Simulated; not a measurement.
MnCoGe: geometry relaxation (part 1 of 2)

MnCoGe (3 atoms in the cell), computed with DFT PBE, scalar-relativistic, plane waves, PAW, spin-polarised.

The structure was made by a generator, so it may or may not be a known phase. Figures and captions count atoms from 1; the log counts them from 0 in places.

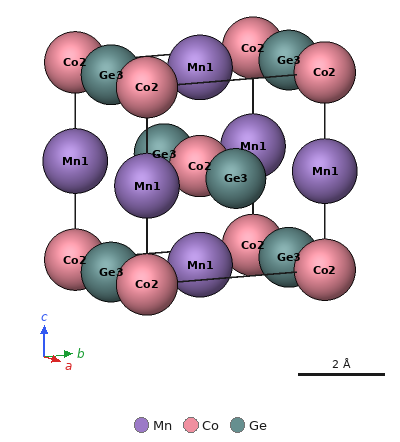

Figure 1. The structure as given in the input (spheres-only view of the cell 2 times as large as that of the calculation, set on its symmetry axes, seen slightly off an axis; atoms are numbered from 1 in the order of the input).

### Key numbers

- outcome: converged
- space group (tolerance 0.01 Å): Immm (71)
- electrons treated: 46
- free energy: −13317.9601 eV
- Fermi energy: 11.223 eV
- gap on the k-point mesh: none (metallic)
- net moment of the cell: 4.81 μB
- integrated absolute moment: 5.14 μB
- pressure: −0.03 GPa
- final volume: 52.24 Å³
- largest force (length of the vector) at the end: under 0.001 eV/Å
- final cell: a = 4.083 Å, b = 4.083 Å, c = 4.083 Å, α = 112.88°, β = 106.95°, γ = 108.64°
- hardware: 4 threads of Intel Xeon @ 2.60GHz (Ice Lake), 24 GiB of memory available, shared host
- wall time: 22 s (CPU time 78 s)
- peak memory: 0.57 GiB

### Input
```yaml
crystal:
  lattice:
    - [-1.90779186, 2.31280972, 2.33917704]
    - [1.90779186, -2.31280972, 2.33917704]
    - [1.90779186, 2.31280972, -2.33917704]
  atoms:
    - { symbol: Mn, position: [0.5, 0.5, 0.0], spin: 4.0 }
    - { symbol: Co, position: [0.0, 0.0, 0.0], spin: 3.0 }
    - { symbol: Ge, position: [0.0, 0.5, 0.5] }
basis:
  ecutwfc: 420
kpoints:
  mp_grid: { grid: [6, 6, 6] }
hamiltonian:
  xc: pbe
scf:
  occupations: { method: gaussian, width: 0.1 }
  lower_state_search: "off"
output:
  forces: true
  stress: true
  eigenvalues: true
  populations: true
magnetization:
  spin_polarized: true
relax:
  adjacent_minimum: "off"
  f_tol: 0.04
  max_steps: 70
  cell: { stress_tol: 0.4 }
```

Command:
```bash
dft run input.yaml --threads 4 --pin off --max-ram 8192MiB --backend cpu --events-out ev --progress --plain --runs-dir out
```

### What the program printed
```
Engine: dft, x86_64-unknown-linux-gnu
Pseudopotentials: kind: paw
Pseudopotential: Mn, paw, valence charge 15, recommended cutoff 420 eV (normal), Mn.paw
Pseudopotential: Co, paw, valence charge 17, recommended cutoff 420 eV (normal), Co.paw
Pseudopotential: Ge, paw, valence charge 14, recommended cutoff 420 eV (normal), Ge.paw
Functional definition: PBE
  parameter kappa = 0.804
  parameter beta = 0.06672455060314922
  exchange = pbe_x(kappa = kappa, mu = beta*pi^2/3)
  correlation = pbe_c(beta = beta)
Crystal: 3 atoms, lattice volume = 41.285 Å³
Basis set: ecut = 420 eV, 807 PW (Γ), exchange–correlation on 54×54×54 points (8 copies of the dense FFT grid, shifted against one another)
Bands: 32, of which v1, the nominal top of the filled ones, is band 23 counted from 1 (22 counted from 0)
Symmetry: 8 space group operations
Space group: Immm (ITA 71), of the structure as read, at distance tolerance 3.5e-5 Å
Magnetic group: BNS 71.533 (UNI 631), of the structure as read, at distance tolerance 3.5e-5 Å
k-points: 46 of 216
Non-local potential: Mn, projectors of the file, l = 0: 3, l = 1: 2, l = 2: 3, l = 3: 1
Non-local potential: Co, projectors of the file, l = 0: 3, l = 1: 2, l = 2: 3, l = 3: 1
Non-local potential: Ge, projectors of the file, l = 0: 2, l = 1: 2, l = 2: 3, l = 3: 1
PAW form: soft (Blöchl's): semilocal exchange-correlation on the pseudo side does not see the compensation charge
PAW one-centre angular grid: Mn, 590 points (default); XC on 64 Gauss nodes
PAW one-centre angular grid: Co, 590 points (default); XC on 64 Gauss nodes
PAW one-centre angular grid: Ge, 590 points (default); XC on 64 Gauss nodes
Initial density: superposition of atomic densities (chi_scale 0.1, normalization cell)
Starting moments: Σ|m| = 7 μB on 2 of 3 sites
Initial wavefunctions: pseudopotential atomic-orbital guess
Functional: x = pbe(κ = 0.804, μ = 0.2195149727645171), c = pbe(β = 0.06672455060314922)
SCF iter   1: F=—  HF=-13316.285317 eV  |F-HF|=—  |Δ(HF+E_count)|=         —  Δρ=2.40e-1 (↑6.93e-2 ↓2.40e-1)  dr2=1.45e1  dr2_m=8.42e0  M=4.298 μB ∫|m|=4.595 μB  β_m=0.30  ethr=3.10e-3  ⟨swp⟩=5.7  Hψ=10726  notcnv=0
preconditioner: auto → Kerker (q_TF=auto, 2.778 Å⁻¹)  [metal: Δε(μ)=0.005 eV  Ē_g=16.226 eV  σ=0.100 eV  W_gap=0.03  n_scr=16 (ndim 8)  ℏωp=31.7 eV  f_vac=0.000  D(μ)=2.40/eV (n_scr^D=16)]
spin=Collinear: Kerker preconditioning applied to the charge; magnetization (m = ρ↑ − ρ↓) channel mixes plain (no charge-response kernel on spin).
SCF iter   2: F=—  HF=-13315.922712 eV  |F-HF|=—  |Δ(HF+E_count)|=   3.63e-1  Δρ=1.24e-1 (↑1.24e-1 ↓8.68e-2)  dr2=7.15e0  dr2_m=1.83e0  M=4.923 μB ∫|m|=5.137 μB  β_m=0.30  ethr=3.10e-3  ⟨swp⟩=3.0  Hψ=6961  notcnv=0  defer=222
SCF iter   3: F=—  HF=-13315.542453 eV  |F-HF|=—  |Δ(HF+E_count)|=   3.80e-1  Δρ=1.20e-1 (↑8.14e-2 ↓1.20e-1)  dr2=2.03e0  dr2_m=3.68e0  M=4.532 μB ∫|m|=4.852 μB  β_m=0.30  ethr=3.10e-3  ⟨swp⟩=2.3  Hψ=4927  notcnv=0  defer=212
Mixer restart at iter 3: flushing history
spin-set hold released at iteration 3 (the charge has settled, or the pull on large starting moments outlasts its swing): the magnetisation degrees of freedom join the quasi-Newton model from the next iteration; the mixer history was flushed
SCF iter   4: F=—  HF=-13315.646179 eV  |F-HF|=—  |Δ(HF+E_count)|=   1.04e-1  Δρ=7.63e-2 (↑7.63e-2 ↓5.85e-2)  dr2=6.56e-1  dr2_m=1.52e0  M=4.526 μB ∫|m|=4.833 μB  β_m=0.48  ethr=3.10e-3  ⟨swp⟩=2.0  Hψ=3620  notcnv=0  defer=212
SCF iter   5: F=—  HF=-13316.069608 eV  |F-HF|=—  |Δ(HF+E_count)|=   4.23e-1  Δρ=1.21e-1 (↑4.35e-2 ↓1.21e-1)  dr2=5.81e0  dr2_m=1.74e0  M=4.020 μB ∫|m|=4.392 μB  β_m=0.27  ethr=1.43e-3  ⟨swp⟩=2.6  Hψ=6420  notcnv=0  defer=222  recentre
SCF iter   6: F=—  HF=-13315.749768 eV  |F-HF|=—  |Δ(HF+E_count)|=   3.20e-1  Δρ=4.32e-2 (↑4.32e-2 ↓2.73e-2)  dr2=3.74e-1  dr2_m=3.62e-1  M=4.296 μB ∫|m|=4.580 μB  β_m=0.48  ethr=1.43e-3  ⟨swp⟩=2.9  Hψ=4554  notcnv=0  defer=220
SCF iter   7: F=—  HF=-13315.779601 eV  |F-HF|=—  |Δ(HF+E_count)|=   2.98e-2  Δρ=1.16e-2 (↑1.16e-2 ↓6.32e-3)  dr2=2.07e-2  dr2_m=2.39e-2  M=3.851 μB ∫|m|=4.148 μB  β_m=0.74  ethr=8.14e-4  ⟨swp⟩=2.4  Hψ=4824  notcnv=0  defer=224
SCF iter   8: F=—  HF=-13315.784732 eV  |F-HF|=—  |Δ(HF+E_count)|=   5.13e-3  Δρ=4.59e-3 (↑3.49e-3 ↓4.59e-3)  dr2=3.97e-3  dr2_m=4.77e-3  M=3.761 μB ∫|m|=4.053 μB  β_m=0.87  ethr=4.49e-5  ⟨swp⟩=2.0  Hψ=5433  notcnv=0  defer=224
SCF iter   9: F=—  HF=-13315.787430 eV  |F-HF|=—  |Δ(HF+E_count)|=   2.70e-3  Δρ=3.49e-3 (↑3.30e-3 ↓3.49e-3)  dr2=9.26e-3  dr2_m=1.83e-3  M=3.683 μB ∫|m|=3.975 μB  β_m=0.86  ethr=8.63e-6  ⟨swp⟩=2.0  Hψ=5236  notcnv=0  defer=224
SCF iter  10: F=—  HF=-13315.786290 eV  |F-HF|=—  |Δ(HF+E_count)|=   1.14e-3  Δρ=3.41e-3 (↑9.16e-4 ↓3.41e-3)  dr2=2.40e-3  dr2_m=1.66e-3  M=3.698 μB ∫|m|=3.990 μB  β_m=0.93  ethr=8.63e-6  ⟨swp⟩=2.1  Hψ=4676  notcnv=0  defer=224
SCF iter  11: F=—  HF=-13315.786484 eV  |F-HF|=—  |Δ(HF+E_count)|=   1.95e-4  Δρ=1.01e-3 (↑1.01e-3 ↓7.00e-4)  dr2=1.18e-4  dr2_m=2.52e-4  M=3.675 μB ∫|m|=3.966 μB  β_m=0.96  ethr=5.21e-6  ⟨swp⟩=1.5  Hψ=2969  notcnv=0  defer=224
SCF iter  12: F=—  HF=-13315.786653 eV  |F-HF|=—  |Δ(HF+E_count)|=   1.68e-4  Δρ=8.23e-4 (↑8.23e-4 ↓7.41e-4)  dr2=8.53e-4  dr2_m=2.75e-6  M=3.653 μB ∫|m|=3.943 μB  β_m=0.96  ethr=2.57e-7  ⟨swp⟩=2.0  Hψ=4566  notcnv=0  defer=224
SCF iter  13: F=—  HF=-13315.786608 eV  |F-HF|=—  |Δ(HF+E_count)|=   4.45e-5  Δρ=1.75e-4 (↑1.52e-4 ↓1.75e-4)  dr2=3.95e-5  dr2_m=2.04e-6  M=3.644 μB ∫|m|=3.936 μB  β_m=0.95  ethr=2.57e-7  ⟨swp⟩=2.1  Hψ=4045  notcnv=0  defer=224
SCF iter  14: F=—  HF=-13315.786609 eV  |F-HF|=—  |Δ(HF+E_count)|=   9.33e-7  Δρ=1.52e-4 (↑1.52e-4 ↓1.36e-4)  dr2=2.89e-5  dr2_m=2.88e-7  M=3.643 μB ∫|m|=3.935 μB  β_m=0.96  ethr=8.58e-8  ⟨swp⟩=2.0  Hψ=3592  notcnv=0  defer=224
SCF iter  15: F=—  HF=-13315.786609 eV  |F-HF|=—  |Δ(HF+E_count)|=   5.03e-7  Δρ=8.94e-5 (↑5.07e-5 ↓8.94e-5)  dr2=6.22e-6  dr2_m=1.88e-7  M=3.644 μB ∫|m|=3.937 μB  β_m=0.81  ethr=6.29e-8  ⟨swp⟩=1.6  Hψ=3080  notcnv=0  defer=224
SCF iter  16: F=—  HF=-13315.786608 eV  |F-HF|=—  |Δ(HF+E_count)|=   4.86e-7  Δρ=2.25e-5 (↑1.28e-5 ↓2.25e-5)  dr2=4.04e-7  dr2_m=1.59e-8  M=3.645 μB ∫|m|=3.937 μB  β_m=0.90  ethr=1.35e-8  ⟨swp⟩=1.2  Hψ=2737  notcnv=0  defer=224
SCF iter  17: F=—  HF=-13315.786608 eV  |F-HF|=—  |Δ(HF+E_count)|=   1.03e-8  Δρ=9.94e-6 (↑7.09e-6 ↓9.94e-6)  dr2=1.05e-7  dr2_m=1.45e-9  M=3.645 μB ∫|m|=3.937 μB  β_m=0.89  ethr=8.79e-10  ⟨swp⟩=1.4  Hψ=2762  notcnv=0  defer=224
SCF iter  18: F=-13315.786608 eV  HF=-13315.786608 eV  |F-HF|=4.79e-8  |Δ(HF+E_count)|=   1.66e-9  Δρ=6.07e-6 (↑6.07e-6 ↓5.79e-6)  dr2=4.97e-8  dr2_m=1.18e-9  M=3.645 μB ∫|m|=3.937 μB  ethr=2.17e-10  ⟨swp⟩=8.9  Hψ=11180  notcnv=0
SCF 1 converged in 18 iterations: F = -13315.786608 eV  dr2 = 4.97e-8
  greatest PAW one-centre occupation: 1.002 electrons in one spin orbital (limit 2), on the Co atom at site 1 (counted from 0), in its partial waves of l = 1
relax step   1: F+E_penalty+E_count = -13315.78660802 eV  Δ(F+E_penalty+E_count) = +0.000e0 eV  max|allowed force component| = 1.676e-29 eV/Å  Δτ_max = 0.0000 Å  P = +45.431 GPa  Ω = 41.285 Å³  (18 SCF iters, dr2 threshold 1.00e-7 eV, accepted)
Crystal: 3 atoms, lattice volume = 43.793 Å³
Basis set: ecut = 420 eV, 859 PW (Γ), exchange–correlation on 54×54×54 points (8 copies of the dense FFT grid, shifted against one another)
Initial density: handed on by an earlier stage of this run
Starting moments: Σ|m| = 7 μB on 2 of 3 sites; this step starts from the density that it was given
Initial wavefunctions: those handed on with the density
iter 1 solved again at ethr=1.55e-3 eV; its pass at ethr=3.10e-3 eV (dr2=7.11e-1 eV) is discarded
SCF iter   1: F=—  HF=-13316.939722 eV  |F-HF|=—  |Δ(HF+E_count)|=         —  Δρ=3.37e-2 (↑1.39e-2 ↓3.37e-2)  dr2=7.09e-1  dr2_m=9.10e-2  M=3.824 μB ∫|m|=4.069 μB  β_m=0.30  ethr=1.55e-3  ⟨swp⟩=1.0  Hψ=15636  notcnv=0
preconditioner: auto → Kerker (q_TF=auto, 2.751 Å⁻¹)  [metal: Δε(μ)=0.026 eV  Ē_g=15.541 eV  σ=0.100 eV  W_gap=0.15  n_scr=16 (ndim 8)  ℏωp=30.7 eV  f_vac=0.000  D(μ)=3.18/eV (n_scr^D=34)]
spin=Collinear: Kerker preconditioning applied to the charge; magnetization (m = ρ↑ − ρ↓) channel mixes plain (no charge-response kernel on spin).
SCF iter   2: F=—  HF=-13316.967060 eV  |F-HF|=—  |Δ(HF+E_count)|=   2.73e-2  Δρ=2.69e-2 (↑2.47e-2 ↓2.69e-2)  dr2=8.09e-1  dr2_m=2.30e-2  M=3.801 μB ∫|m|=4.085 μB  β_m=0.23  ethr=1.54e-3  ⟨swp⟩=2.2  Hψ=4116  notcnv=0
SCF iter   3: F=—  HF=-13316.916720 eV  |F-HF|=—  |Δ(HF+E_count)|=   5.03e-2  Δρ=1.28e-2 (↑8.49e-3 ↓1.28e-2)  dr2=2.85e-2  dr2_m=4.23e-2  M=3.866 μB ∫|m|=4.116 μB  β_m=0.10  ethr=1.54e-3  ⟨swp⟩=2.0  Hψ=4229  notcnv=0  defer=187
SCF iter   4: F=—  HF=-13316.919288 eV  |F-HF|=—  |Δ(HF+E_count)|=   2.57e-3  Δρ=8.96e-3 (↑8.66e-3 ↓8.96e-3)  dr2=6.71e-3  dr2_m=2.90e-2  M=3.893 μB ∫|m|=4.142 μB  β_m=0.08  ethr=6.20e-5  ⟨swp⟩=1.1  Hψ=2811  notcnv=0  defer=191
SCF iter   5: F=—  HF=-13316.922093 eV  |F-HF|=—  |Δ(HF+E_count)|=   2.80e-3  Δρ=8.03e-3 (↑7.35e-3 ↓8.03e-3)  dr2=4.75e-3  dr2_m=2.24e-2  M=3.936 μB ∫|m|=4.181 μB  β_m=0.17  ethr=1.46e-5  ⟨swp⟩=1.0  Hψ=2738  notcnv=0  defer=191
SCF iter   6: F=—  HF=-13316.928441 eV  |F-HF|=—  |Δ(HF+E_count)|=   6.35e-3  Δρ=3.99e-3 (↑3.92e-3 ↓3.99e-3)  dr2=1.21e-3  dr2_m=5.92e-3  M=4.065 μB ∫|m|=4.302 μB  β_m=0.44  ethr=1.03e-5  ⟨swp⟩=2.0  Hψ=3589  notcnv=0  defer=191
SCF iter   7: F=—  HF=-13316.930105 eV  |F-HF|=—  |Δ(HF+E_count)|=   1.66e-3  Δρ=3.03e-3 (↑1.92e-3 ↓3.03e-3)  dr2=4.60e-3  dr2_m=1.31e-3  M=4.165 μB ∫|m|=4.402 μB  β_m=0.64  ethr=2.63e-6  ⟨swp⟩=2.0  Hψ=4862  notcnv=0  defer=191
SCF iter   8: F=—  HF=-13316.930145 eV  |F-HF|=—  |Δ(HF+E_count)|=   3.95e-5  Δρ=9.15e-4 (↑9.15e-4 ↓7.35e-4)  dr2=6.88e-4  dr2_m=9.75e-6  M=4.137 μB ∫|m|=4.375 μB  β_m=0.65  ethr=2.63e-6  ⟨swp⟩=2.2  Hψ=4159  notcnv=0  defer=191
SCF iter   9: F=—  HF=-13316.930101 eV  |F-HF|=—  |Δ(HF+E_count)|=   4.34e-5  Δρ=4.51e-4 (↑4.51e-4 ↓3.90e-4)  dr2=1.93e-4  dr2_m=5.58e-6  M=4.140 μB ∫|m|=4.378 μB  β_m=0.83  ethr=1.49e-6  ⟨swp⟩=1.7  Hψ=3221  notcnv=0  defer=190
SCF iter  10: F=—  HF=-13316.930128 eV  |F-HF|=—  |Δ(HF+E_count)|=   2.64e-5  Δρ=4.14e-4 (↑2.72e-4 ↓4.14e-4)  dr2=1.56e-4  dr2_m=3.42e-6  M=4.144 μB ∫|m|=4.382 μB  β_m=0.79  ethr=4.20e-7  ⟨swp⟩=1.0  Hψ=2735  notcnv=0  defer=190
SCF iter  11: F=—  HF=-13316.930116 eV  |F-HF|=—  |Δ(HF+E_count)|=   1.11e-5  Δρ=8.19e-5 (↑8.19e-5 ↓6.58e-5)  dr2=6.54e-6  dr2_m=1.72e-7  M=4.144 μB ∫|m|=4.382 μB  β_m=0.79  ethr=3.39e-7  ⟨swp⟩=1.0  Hψ=2731  notcnv=0  defer=190
SCF iter  12: F=—  HF=-13316.930116 eV  |F-HF|=—  |Δ(HF+E_count)|=   8.27e-8  Δρ=9.46e-5 (↑3.80e-5 ↓9.46e-5)  dr2=5.84e-6  dr2_m=5.00e-7  M=4.144 μB ∫|m|=4.382 μB  β_m=0.66  ethr=1.42e-8  ⟨swp⟩=2.3  Hψ=4404  notcnv=0  defer=190
SCF iter  13: F=—  HF=-13316.930116 eV  |F-HF|=—  |Δ(HF+E_count)|=   1.72e-7  Δρ=5.78e-5 (↑2.43e-5 ↓5.78e-5)  dr2=2.44e-6  dr2_m=1.30e-7  M=4.144 μB ∫|m|=4.382 μB  β_m=0.83  ethr=1.27e-8  ⟨swp⟩=1.0  Hψ=2731  notcnv=0  defer=190
iter 14 did not close the SCF: its close was put off until two iterations running show no level that it waits for move by more than its bar (scf_convergence_deferred on its scf_iter line)
SCF iter  14: F=-13316.930116 eV  HF=-13316.930116 eV  |F-HF|=1.15e-7  |Δ(HF+E_count)|=   1.16e-7  Δρ=1.02e-5 (↑7.31e-6 ↓1.02e-5)  dr2=1.20e-7  dr2_m=4.96e-9  M=4.144 μB ∫|m|=4.382 μB  β_m=0.67  ethr=6.52e-10  ⟨swp⟩=7.2  Hψ=12363  notcnv=0
iter 15 did not close the SCF: its close was put off until two iterations running show no level that it waits for move by more than its bar (scf_convergence_deferred on its scf_iter line)
SCF iter  15: F=-13316.930116 eV  HF=-13316.930116 eV  |F-HF|=1.83e-8  |Δ(HF+E_count)|=   5.86e-9  Δρ=5.36e-6 (↑3.52e-6 ↓5.36e-6)  dr2=2.48e-8  dr2_m=2.02e-9  M=4.144 μB ∫|m|=4.382 μB  β_m=0.64  ethr=2.60e-10  ⟨swp⟩=2.1  Hψ=8163  notcnv=0
SCF iter  16: F=-13316.930116 eV  HF=-13316.930116 eV  |F-HF|=5.06e-10  |Δ(HF+E_count)|=  8.80e-10  Δρ=1.08e-6 (↑1.04e-6 ↓1.08e-6)  dr2=1.98e-9  dr2_m=1.08e-10  M=4.144 μB ∫|m|=4.382 μB  ethr=5.39e-11  ⟨swp⟩=1.9  Hψ=6950  notcnv=0
SCF 2 converged in 16 iterations: F = -13316.930116 eV  dr2 = 1.98e-9
  greatest PAW one-centre occupation: 1.002 electrons in one spin orbital (limit 2), on the Mn atom at site 0 (counted from 0), in its partial waves of l = 1
relax step   2: F+E_penalty+E_count = -13316.93011605 eV  Δ(F+E_penalty+E_count) = -1.144e0 eV  max|allowed force component| = 3.155e-30 eV/Å  Δτ_max = 0.0000 Å  P = +28.308 GPa  Ω = 43.793 Å³  energy of the carried Pulay correction = -1.967e-3 eV  (16 SCF iters, dr2 threshold 3.00e-7 eV, accepted)
[... from here on the SCF iterations and repeated set-up lines of each step are left out, up to the last step ...]
SCF 3 converged in 14 iterations: F = -13317.595178 eV  dr2 = 3.92e-8
relax step   3: F+E_penalty+E_count = -13317.59517788 eV  Δ(F+E_penalty+E_count) = -6.651e-1 eV  max|allowed force component| = 0.000e0 eV/Å  Δτ_max = 0.0000 Å  P = +13.515 GPa  Ω = 46.889 Å³  energy of the carried Pulay correction = -4.217e-3 eV  (14 SCF iters, dr2 threshold 3.00e-7 eV, accepted)
SCF 4 converged in 13 iterations: F = -13317.851460 eV  dr2 = 5.08e-8
relax step   4: F+E_penalty+E_count = -13317.85146006 eV  Δ(F+E_penalty+E_count) = -2.563e-1 eV  max|allowed force component| = 1.604e-29 eV/Å  Δτ_max = 0.0000 Å  P = +3.128 GPa  Ω = 50.043 Å³  energy of the carried Pulay correction = -6.355e-3 eV  (13 SCF iters, dr2 threshold 3.00e-7 eV, accepted)
SCF 5 converged in 10 iterations: F = -13317.868718 eV  dr2 = 2.04e-7
relax step   5: F+E_penalty+E_count = -13317.86871822 eV  Δ(F+E_penalty+E_count) = -1.726e-2 eV  max|allowed force component| = 8.349e-30 eV/Å  Δτ_max = 0.0000 Å  P = +0.276 GPa  Ω = 50.707 Å³  energy of the carried Pulay correction = -6.820e-3 eV  (10 SCF iters, dr2 threshold 3.00e-7 eV, accepted)
SCF 6 converged in 10 iterations: F = -13317.872273 eV  dr2 = 4.01e-8
relax step   6: F+E_penalty+E_count = -13317.87227324 eV  Δ(F+E_penalty+E_count) = -3.555e-3 eV  max|allowed force component| = 1.229e-29 eV/Å  Δτ_max = 0.0000 Å  P = -0.244 GPa  Ω = 51.114 Å³  energy of the carried Pulay correction = -7.067e-3 eV  (10 SCF iters, dr2 threshold 3.00e-7 eV, accepted)
SCF 7 converged in 9 iterations: F = -13317.872721 eV  dr2 = 1.03e-9
relax step   7: F+E_penalty+E_count = -13317.87272142 eV  Δ(F+E_penalty+E_count) = -4.482e-4 eV  max|allowed force component| = 6.732e-29 eV/Å  Δτ_max = 0.0000 Å  P = -0.006 GPa  Ω = 51.004 Å³  energy of the carried Pulay correction = -6.997e-3 eV  (9 SCF iters, dr2 threshold 3.00e-7 eV, accepted)
SCF 8 converged in 13 iterations: F = -13317.944747 eV  dr2 = 1.75e-10
relax step   8: F+E_penalty+E_count = -13317.94474683 eV  Δ(F+E_penalty+E_count) = -7.203e-2 eV  max|allowed force component| = 7.152e-29 eV/Å  Δτ_max = 0.0000 Å  P = +2.506 GPa  Ω = 51.004 Å³  stress off target by 5.44e0 GPa  SCF on the basis re-selected at this cell (its energy is not comparable with the rows above)  (13 SCF iters)
SCF 9 converged in 10 iterations: F = -13317.958776 eV  dr2 = 2.89e-7
relax step   9: F+E_penalty+E_count = -13317.95877587 eV  Δ(F+E_penalty+E_count) = -1.403e-2 eV  max|allowed force component| = 0.000e0 eV/Å  Δτ_max = 0.0000 Å  P = +0.472 GPa  Ω = 52.021 Å³  energy of the carried Pulay correction = -4.904e-4 eV  (10 SCF iters, dr2 threshold 3.00e-7 eV, accepted)
SCF 10 converged in 8 iterations: F = -13317.959628 eV  dr2 = 1.90e-7
relax step  10: F+E_penalty+E_count = -13317.95962801 eV  Δ(F+E_penalty+E_count) = -8.521e-4 eV  max|allowed force component| = 7.889e-31 eV/Å  Δτ_max = 0.0000 Å  P = -0.017 GPa  Ω = 52.239 Å³  energy of the carried Pulay correction = -6.129e-4 eV  (8 SCF iters, dr2 threshold 3.00e-7 eV, accepted)
iter 1 solved again at ethr=8.04e-8 eV; its pass at ethr=3.10e-3 eV (dr2=3.70e-5 eV) is discarded
```
